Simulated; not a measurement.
# Layer-resolved density of states of K/Hf(0001)

The density of states of K/Hf(0001), projected onto the atoms of each layer (PBE, 6 × 6 k-points in the plane). Symbols along the top name the layers, the dashed line is the Fermi level. The brightest or darkest 1 % of values share one colour.

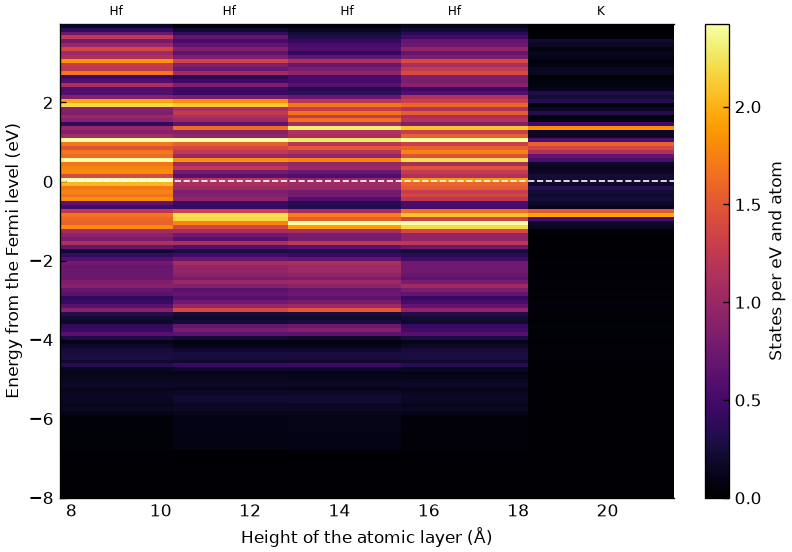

Within 1 eV of the Fermi level the Hf layer at 9.0 Å has the most states, 1.65 per eV and atom, and the K layer at 19.9 Å (one atom a cell, where full layers have four) the fewest, 0.58. There is one K atom to 35.5 Å² of surface. K sits on the upper face alone, in fcc hollows; whether it would rather sit elsewhere isn't told here. The lower face is bare. Spin–orbit coupling is left out.

Values given without a source come from calculations.

The run (relaxation of atoms and DOS, PBE, KHf16, 17 atoms, k-mesh 6×6×1, cutoff 420 eV) took 5.7 min on 4 threads of Arm Neoverse V1, shared host.
